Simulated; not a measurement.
# What other settings do to the phonons of SnPt (model cell, started as zinc blende)

Wanted: the effect of changed and faulty phonon settings on SnPt (model cell, started as zinc blende).

Program: an electronic-structure code. Level of theory: DFT LDA, scalar-relativistic, plane waves, PAW. Results are calculated unless marked as measured.

The structure was built from a prototype and need not be the compound's stable phase.

## 1. The starting structure

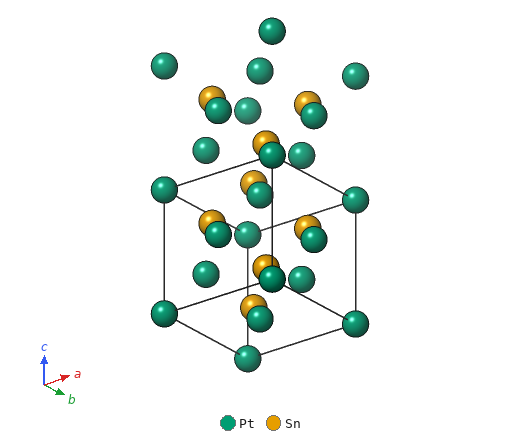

Start, viewed from a free direction; platinum teal, tin orange. 1×1×2 cells are drawn. This picture shows the conventional cell, with its axes. Some periodic images of atoms are drawn too.

## 2. Linear response at the zone centre

The cell comes from relaxations at this level that are not shown. The zone centre comes first: it holds the modes that light can see, as far as symmetry allows. No field response is asked, since the mesh shows no gap.

Contents of input.yaml:

```yaml
crystal:
  lattice:
    - [0.0, 2.9533293504, 2.9533293504]
    - [2.9533293504, 0.0, 2.9533293504]
    - [2.9533293504, 2.9533293504, 0.0]
  atoms:
    - { symbol: Pt, position: [0.0, 0.0, 0.0] }
    - { symbol: Sn, position: [0.25, 0.25, 0.25] }
kpoints:
  mp_grid: { grid: [12, 12, 12] }
hamiltonian:
  xc: lda
scf:
  occupations: { method: methfessel_paxton, width: 0.15 }
output:
  eigenvalues: true
phonons:
  method: dfpt
```

Run with:

```bash
> dft run input.yaml --threads 4 --pin off --max-ram 7168MiB --backend cpu --events-out ev --progress --plain --runs-dir out
```

Numbers of over 12 decimals in the logs are rounded to 6 here.

The program printed:

```text
zone centre: on kpoints.mp_grid the ground state, and the responses unless they are solved on pairs of k-points, stand on 163 of the mesh's 1728 k-points, reduced under 8 symmetry operations, with k and −k counted as one. Each operation leaves every solved displacement unchanged or reverses it
Engine: dft, aarch64-unknown-linux-gnu
Pseudopotentials: kind: paw
Pseudopotential: Pt, paw, valence charge 18, recommended cutoff 420 eV (normal), Pt.paw
Pseudopotential: Sn, paw, valence charge 14, recommended cutoff 420 eV (normal), Sn.paw
Functional definition: SPW92
  exchange = slater_x
  correlation = pw_c
Crystal: 2 atoms, lattice volume = 51.519 Å³
Basis set: ecut = 420 eV, 965 PW (Γ), exchange–correlation on 60×60×60 points (8 copies of the dense FFT grid, shifted against one another)
Bands: 20, of which v1, the nominal top of the filled ones, is band 16 counted from 1 (15 counted from 0)
Symmetry: 24 space group operations
k-points: 163 of 1728 (irreducible under 8 space group operations, time reversal used)
Non-local potential: Pt, projectors of the file, l = 0: 3, l = 1: 2, l = 2: 2, l = 3: 1
Non-local potential: Sn, projectors of the file, l = 0: 2, l = 1: 2, l = 2: 2, l = 3: 2
PAW form: soft (Blöchl's): semilocal exchange-correlation on the pseudo side does not see the compensation charge
PAW frozen core: Pt, regenerated for the run's functional, and the local potential with it (the file was generated under x = pbe(κ = 0.804, μ = 0.219515), c = pbe(β = 0.066725))
PAW frozen core: Sn, regenerated for the run's functional, and the local potential with it (the file was generated under x = pbe(κ = 0.804, μ = 0.219515), c = pbe(β = 0.066725))
PAW one-centre angular grid: Pt, 590 points (default); XC on 64 Gauss nodes
PAW one-centre angular grid: Sn, 590 points (default); XC on 64 Gauss nodes
Initial density: superposition of atomic densities (neutral atoms: chi_scale 0, normalization atom), corrected by the library's trained network
Initial wavefunctions: pseudopotential atomic-orbital guess
Functional: x = slater, c = lda
SCF iter   1: F=—  HF=-18124.568578 eV  |F-HF|=—  |Δ(HF+E_count)|=         —  Δρ=5.76e-3  dr2=9.60e-3  ethr=1.77e-3  ⟨swp⟩=5.6  Hψ=15142  notcnv=0
preconditioner: auto → Kerker (q_TF=auto, 2.520 Å⁻¹)  [metal: Δε(μ)=0.056 eV  Ē_g=15.407 eV  σ=0.150 eV  W_gap=0.30  n_scr=14 (ndim 8)  ℏωp=25.3 eV  f_vac=0.040  D(μ)=0.90/eV (n_scr^D=0)]
SCF iter   2: F=—  HF=-18124.565276 eV  |F-HF|=—  |Δ(HF+E_count)|=   3.30e-3  S|Δr|=    0.00e0  Δρ=2.57e-3  dr2=1.34e-3  ethr=3.00e-5  ⟨swp⟩=2.0  Hψ=5845  notcnv=0
SCF iter   3: F=—  HF=-18124.564897 eV  |F-HF|=—  |Δ(HF+E_count)|=   3.79e-4  S|Δr|=    0.00e0  Δρ=6.66e-4  dr2=1.36e-4  ethr=4.19e-6  ⟨swp⟩=2.0  Hψ=4100  notcnv=0
SCF iter   4: F=—  HF=-18124.564873 eV  |F-HF|=—  |Δ(HF+E_count)|=   2.44e-5  S|Δr|=    0.00e0  Δρ=1.25e-4  dr2=9.28e-6  ethr=4.24e-7  ⟨swp⟩=2.5  Hψ=5334  notcnv=0
SCF iter   5: F=—  HF=-18124.564869 eV  |F-HF|=—  |Δ(HF+E_count)|=   3.53e-6  S|Δr|=    0.00e0  Δρ=4.89e-5  dr2=1.74e-6  ethr=2.90e-8  ⟨swp⟩=2.5  Hψ=5148  notcnv=0
SCF iter   6: F=—  HF=-18124.564869 eV  |F-HF|=—  |Δ(HF+E_count)|=   1.80e-9  S|Δr|=    0.00e0  Δρ=1.43e-5  dr2=1.82e-7  ethr=5.42e-9  ⟨swp⟩=2.2  Hψ=5003  notcnv=0
SCF iter   7: F=—  HF=-18124.564869 eV  |F-HF|=—  |Δ(HF+E_count)|=   2.35e-8  S|Δr|=    0.00e0  Δρ=4.21e-6  dr2=1.50e-8  ethr=5.68e-10  ⟨swp⟩=2.1  Hψ=4342  notcnv=0
SCF iter   8: F=—  HF=-18124.564869 eV  |F-HF|=—  |Δ(HF+E_count)|=  7.71e-10  S|Δr|=    0.00e0  Δρ=1.14e-6  dr2=1.16e-9  ethr=4.69e-11  ⟨swp⟩=2.1  Hψ=5362  notcnv=0
SCF iter   9: F=—  HF=-18124.564869 eV  |F-HF|=—  |Δ(HF+E_count)|=  1.93e-10  S|Δr|=    0.00e0  Δρ=2.67e-7  dr2=5.25e-11  ethr=3.64e-12  ⟨swp⟩=2.0  Hψ=3856  notcnv=0
SCF iter  10: F=-18124.564869 eV  HF=-18124.564869 eV  |F-HF|=0.00e0  |Δ(HF+E_count)|=  1.09e-11  S|Δr|=    0.00e0  Δρ=9.19e-8  dr2=6.70e-12  ethr=1.00e-12  ⟨swp⟩=6.7  Hψ=14305  notcnv=0
SCF 1 converged in 10 iterations: F = -18124.564869 eV  dr2 = 6.70e-12
  greatest PAW one-centre occupation: 1.000 electrons in one spin orbital (limit 2), on the Pt atom at site 0 (counted from 0), in its partial waves of l = 0
DFPT response loops at Γ: preconditioner auto → Kerker (q_TF=auto, 2.520 Å⁻¹) (partly filled bands, converged f_vac=0.032); β = 1.00, the filter's whole step (`scf.mixing.beta` (0.50) is not read by the response loops under this deck's `scf.mixing.preconditioner`; to damp them name `kerker` or `kerker_dos`, under which they read `scf.mixing.beta`, and type it under 1.00, their step now; both keys bind the ground state too); Broyden in place of MSR1
SCF converged after 10 iterations
Stability not checked: this state was not tested for a lower state beside it, because cold or Methfessel-Paxton smearing, or corrected tetrahedra, fill the levels in a way that the test cannot read (fill_not_monotonic; see scf.lower_state_search)
Free energy (F): -18124.564869 eV
Harris-Foulkes:  -18124.564869 eV  (|F-HF|=0.00e0)
Internal energy: -18124.565042 eV  (E = F + TS)
E sigma→0 (E₀):  -18124.564912 eV
Entropy (-TS):   0.000173 eV (0.086 meV/atom)
Fermi energy:    11.028806 eV
--- Per-component energies (eV) ---
  E_band       = -421.842139
  E_kinetic    = 829.840200
  E_local      = -3469.228509  (includes V_loc(G=0)·N_el)
  E_nonlocal   = 180.786653
  E_hartree    = 1546.738477
  E_xc         = -638.946271
  E_vxc        = -400.853875  (∫ρ·V_xc dr)
  E_paw        = -13175.888027  (= ΣΔE_a)
  E_vpaw       = -655.863699  (= ΣTr[D̂ρ^β])
  E_aug_tail   = 0.000157  (compensation charges beyond the density's cutoff)
  E_ewald      = -3398.756491
  E_core_change = 0.888768  (= ΣΔE_core)
  E_smearing   = 0.000173  (= −TS)
  E_closure    = -0.000000  (closes the sum)
  Σ components = -18124.564869   (vs F -18124.564869, Δ=0.00e0)
--- Band table (eV; the first three rows and the last of 163) ---
  k-point 0: bands = [... 12 lower, 7.0044, 8.3134, 8.3134, 16.2667, 16.9221, 16.9221, 16.9221, 18.0081]
  k-point 1: bands = [... 12 lower, 7.0299, 8.3034, 8.3034, 15.2945, 16.5359, 16.5359, 16.7379, 18.3825]
  k-point 2: bands = [... 12 lower, 7.0961, 8.2843, 8.2843, 13.5565, 15.8882, 15.8882, 16.6388, 18.9511]
  k-point 162: bands = [... 12 lower, 7.7869, 8.3237, 8.6314, 9.7830, 10.1387, 11.5359, 19.2947, 19.5984]
--- Phonons (Γ-DFPT): 2 representative perturbations + reference, on 163 of 1728 k-points (Σ response iterations 6) ---
  k mesh reduced under 8 symmetry operations, with k and −k counted as one. Each operation leaves every solved displacement unchanged or reverses it
  ASR residual: 8.732e-5 → 0.000e0 eV/Å²; symmetrization residual: 4.547e-5 eV/Å²
  ASR residual per site (eV/Å²): 8.73e-5 2.24e-5
  Γ frequencies (cm⁻¹): 0.00 0.00 0.00 191.17 191.17 191.17
  non-analytic LO–TO correction: not included (Born effective charges unavailable; polar crystals: no LO–TO splitting at Γ)
```

It took 14 s on 4 threads of Arm Neoverse V2, shared host; peak memory 0.72 GiB; 53 s of CPU time.

The column dr2 measures how far the density is from self-consistency, as an energy; F and HF (Harris–Foulkes) agree once it is small.

Numbers from this step:

- volume per atom: 25.76 Å³
- gap on the k-mesh: 0 eV
- sum-rule residual before enforcement: 8.73e-5 eV/Å²
- point group: -43m
- highest optical mode at the zone centre (no LO-TO term): 191.2 cm⁻¹
- lowest optical zone-centre mode: 191.2 cm⁻¹

Patterns of degenerate modes are one choice out of their space. The modes at Γ (shares of kinetic energy by element, %):

| mode | frequency (cm⁻¹) | symmetry | Pt % | Sn % |
| --- | --- | --- | --- | --- |
| 1 | 0.0 | acoustic | 62 | 38 |
| 2 | 0.0 | acoustic | 62 | 38 |
| 3 | 0.0 | acoustic | 62 | 38 |
| 4 | 191.2 | T2 | 38 | 62 |
| 5 | 191.2 | T2 | 38 | 62 |
| 6 | 191.2 | T2 | 38 | 62 |

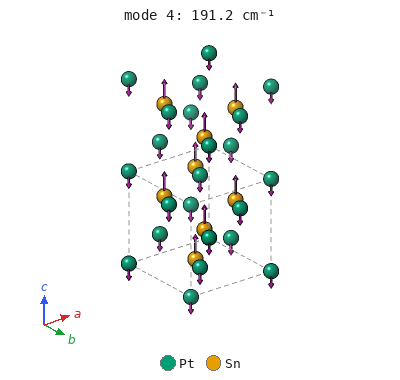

Displacement patterns of mode 4 at Γ; arrows are exaggerated. 1×1×2 conventional cells are drawn. Some periodic images of atoms are drawn too.

Before it was imposed, the acoustic sum rule was missed by 8.7e-5 eV/Å². Small misses are needed for a sound result but don't prove that mesh and cutoff are converged. The lowest optical mode is real, 191 cm⁻¹.

## 3. Response at finite wavevector

Stability and thermal properties need the whole zone. Linear response on a 4×4×4 q mesh gives force constants as far as a supercell of that size would.

Changes to input.yaml since step 2:

```diff
@@ -18 +18,8 @@
   method: dfpt
+  qmesh: [4, 4, 4]
+  temperatures: { t_max: 1000, t_step: 50 }
+  qpath:
+    path:
+      - [[0.0, 0.0, 0.0], [-0.5, -0.5, 0.0], [-0.375, -0.375, 0.25]]
+      - [[-0.375, 0.0, 0.375], [0.0, 0.0, 0.0], [0.0, 0.0, 0.5], [-0.5, -0.25, 0.25], [-0.5, -0.5, 0.0]]
+    npoints: 10
```

The program printed:

```text
Warning: phonons: the dynamical matrix that this run interpolates holds no multipole term above the dipole-dipole one, and a site of this crystal is no centre of inversion, so its interpolated transverse optical and acoustic branches and sound speeds can stay off near Gamma, and the density of states and the thermodynamics with them. What a run solves at a wave vector of phonons.qpoints, Gamma apart, where the deck admits one, is free of this, and under fd what a larger phonons.supercell samples
[...]
Crystal: 2 atoms, lattice volume = 51.519 Å³
Basis set: ecut = 420 eV, 965 PW (Γ), exchange–correlation on 60×60×60 points (8 copies of the dense FFT grid, shifted against one another)
Bands: 20, of which v1, the nominal top of the filled ones, is band 16 counted from 1 (15 counted from 0)
Symmetry: 24 space group operations
k-points: 72 of 1728 (time reversal used)
[...]
SCF iter   1: F=—  HF=-18124.568576 eV  |F-HF|=—  |Δ(HF+E_count)|=         —  Δρ=5.76e-3  dr2=9.61e-3  ethr=1.77e-3  ⟨swp⟩=5.6  Hψ=6649  notcnv=0
[...]
SCF iter  10: F=-18124.564869 eV  HF=-18124.564869 eV  |F-HF|=0.00e0  |Δ(HF+E_count)|=  1.46e-11  S|Δr|=    0.00e0  Δρ=9.19e-8  dr2=6.72e-12  ethr=1.00e-12  ⟨swp⟩=6.8  Hψ=6327  notcnv=0
SCF 1 converged in 10 iterations: F = -18124.564869 eV  dr2 = 6.72e-12
[...]
iter 1 solved again at ethr=2.13e-7 eV; its pass at ethr=3.10e-3 eV (dr2=6.83e-5 eV) is discarded
SCF iter   1: F=—  HF=-18124.564871 eV  |F-HF|=—  |Δ(HF+E_count)|=         —  Δρ=1.12e-6  dr2=5.90e-10  ethr=2.13e-7  ⟨swp⟩=3.0  Hψ=10283  notcnv=0
eigensolver tolerance schedule: the retry pair's looser diagonalisation over-reported the residual by 115683.39 of it (diagonalisation noise at an unbounded share of the residual, at the tolerance the schedule requests for it); recorded, not acted on — ethr = c·dr2/N_el stays at c = 1.0e-1
[...]
SCF iter   2: F=—  HF=-18124.564869 eV  |F-HF|=—  |Δ(HF+E_count)|=   2.05e-6  S|Δr|=    0.00e0  Δρ=8.12e-7  dr2=3.72e-10  ethr=1.84e-12  ⟨swp⟩=4.0  Hψ=4101  notcnv=0
[...]
SCF iter   4: F=-18124.564869 eV  HF=-18124.564869 eV  |F-HF|=7.28e-12  |Δ(HF+E_count)|=  1.46e-11  S|Δr|=    0.00e0  Δρ=1.35e-7  dr2=5.91e-12  ethr=1.00e-12  ⟨swp⟩=2.8  Hψ=4250  notcnv=0
SCF 2 converged in 4 iterations: F = -18124.564869 eV  dr2 = 5.91e-12
phonons: the bands overlap, so this run is a metal and interpolates without the dipole-dipole term. If the crystal is really an insulator or semiconductor, its LO-TO splitting is missing
NSCF: frozen V_eff on 72 k-points
[...]
DFPT response loops at q = (0, 0, 0) (fractional): preconditioner auto → Kerker (q_TF=auto, 2.520 Å⁻¹) (partly filled bands, converged f_vac=0.032); β = 1.00, the filter's whole step (`scf.mixing.beta` (0.50) is not read by the response loops under this deck's `scf.mixing.preconditioner`; to damp them name `kerker` or `kerker_dos`, under which they read `scf.mixing.beta`, and type it under 1.00, their step now; both keys bind the ground state too); Broyden in place of MSR1
[...]
SCF converged after 10 iterations
[...]
Free energy (F): -18124.564869 eV
[...]
Internal energy: -18124.565042 eV  (E = F + TS)
E sigma→0 (E₀):  -18124.564912 eV
Entropy (-TS):   0.000173 eV (0.086 meV/atom)
Fermi energy:    11.028806 eV
[...]
--- Band table (eV; the first three rows and the last of 72) ---
  k-point 0: bands = [... 12 lower, 7.0044, 8.3134, 8.3134, 16.2667, 16.9221, 16.9221, 16.9221, 18.0081]
  k-point 1: bands = [... 12 lower, 7.0299, 8.3034, 8.3034, 15.2945, 16.5359, 16.5359, 16.7379, 18.3825]
  k-point 2: bands = [... 12 lower, 7.0961, 8.2843, 8.2843, 13.5565, 15.8882, 15.8882, 16.6388, 18.9511]
  k-point 71: bands = [... 12 lower, 7.7869, 8.3237, 8.6314, 9.7830, 10.1387, 11.5359, 19.2947, 19.5984]
--- Phonons (Γ-DFPT): 2 representative perturbations + reference (Σ response iterations 6) ---
  ASR residual: 8.878e-5 → 0.000e0 eV/Å²; symmetrization residual: 4.557e-5 eV/Å²
  ASR residual per site (eV/Å²): 8.88e-5 2.09e-5
  Γ frequencies (cm⁻¹): 0.00 0.00 0.00 191.17 191.17 191.17
--- Phonons (arbitrary-q DFPT): 8 irreducible q on the 4×4×4 mesh ---
  q = [0.0000, 0.0000, 0.0000] (star 1, of the zone-centre solve; hermiticity 9.19e-6, symmetrization 3.48e-12): 0.00 0.00 0.00 191.17 191.17 191.17
  q = [0.0000, 0.0000, 0.2500] (star 8, 2 solved perturbations on 936 of 1728 k-point pairs; hermiticity 4.05e-6, symmetrization 3.14e-13): -10.22 -10.22 70.27 189.10 192.48 192.48
[...]
q = [0.0000, 0.2500, 0.2500] (star 6, 4 solved perturbations in 1608 linear systems a pass and spin channel, the states on 510 of 1728 k-point pairs; hermiticity 6.85e-6, symmetrization 2.45e-13): -15.40 -15.40 81.75 186.66 191.65 191.65
[...]
sum rule: each row above includes the acoustic sum rule's correction from the zone centre's row sums; it moved no ω² by more than (0.35 cm⁻¹)²
  mesh force constants: q→R imaginary residual 2.64e-18; ASR residual 8.878e-5 → 0.000e0 eV/Å²; symmetrization residual 5.329e-15 eV/Å²
  interpolated dispersion: 62 rows × 6 modes
  density of states and harmonic sums: on the 20×20×20 q-mesh, interpolated from the force constants of a 4×4×4 supercell (no non-analytic term)
  largest difference from the sums on the solved wave vectors: F 6.07e-2 eV, S 7.22e-5 and C_V 1.16e-5 eV/K
  zero-point energy: 0.041071 eV/cell   skipped modes (ω ≤ 0): 437, of them read as no rigid motion or as one in doubt: 434 (1.663e0 modes/cell left out, lowest -22.85 cm⁻¹)   left out of the sums: 2.77e-1 of the cell's modes: C_V's classical limit lies that fraction below 3 k_B per atom; for a crystal, a wire or a layer, F and S can be off by more, and a phonons.interpolated_qmesh denser along its periods is the remedy for the sampling
```

It took 6.4 min on 4 threads; peak memory 3.9 GiB.

Numbers from this step:

* sum-rule residual before enforcement: 8.88e-5 eV/Å²
* lowest frequency on the path: -22.85 cm⁻¹
* highest frequency on the path or at a solved wavevector: 192.6 cm⁻¹
* lowest mode on the q mesh (acoustic modes at Γ apart): -22.85 cm⁻¹

Frequencies (cm⁻¹) solved at each irreducible wavevector; negative means imaginary. Frequencies by wavevector, by row:

| q in reciprocal lattice units | star | mode 1 | mode 2 | mode 3 | mode 4 | mode 5 | mode 6 |
| --- | --- | --- | --- | --- | --- | --- | --- |
| 0 0 0 | 1 | 0 | 0 | 0 | 191.2 | 191.2 | 191.2 |
| 0 0 0.25 | 8 | -10.2 | -10.2 | 70.3 | 189.1 | 192.5 | 192.5 |
| 0 0 -0.5 | 4 | 6.8 | 6.8 | 103.3 | 177.2 | 191 | 191 |
| 0 0.25 0.25 | 6 | -15.4 | -15.4 | 81.8 | 186.7 | 191.7 | 191.7 |
| 0 0.25 -0.5 | 24 | -14.6 | -9 | 112.3 | 173.5 | 189.7 | 190.2 |
| 0 0.25 -0.25 | 12 | -13.5 | -11.2 | 101.2 | 178.4 | 191.1 | 191.2 |
| 0 -0.5 -0.5 | 3 | -21 | -21 | 123.3 | 165.7 | 188.3 | 188.3 |
| 0.25 -0.5 -0.25 | 6 | -22.9 | 14.3 | 125.4 | 166.4 | 189.1 | 190.2 |

Symmetry leaves 8 wavevectors to solve. The lowest mode among them, the acoustic zeros apart, lies at q = (0.25, -0.5, -0.25) and is imaginary, 22.9i cm⁻¹, so the energy falls along it.

(Part 1 of 2 ends here.)

[Logs are printed without paths, hosts, clocks, repeated set-up lines and the standing remarks that a program may print on its own settings, such as how far it seeks lower states.]

[Hosts, paths, dates, database ids (printed as entryN), source tags and the programs' standing remarks are cut or masked in the printed files.]
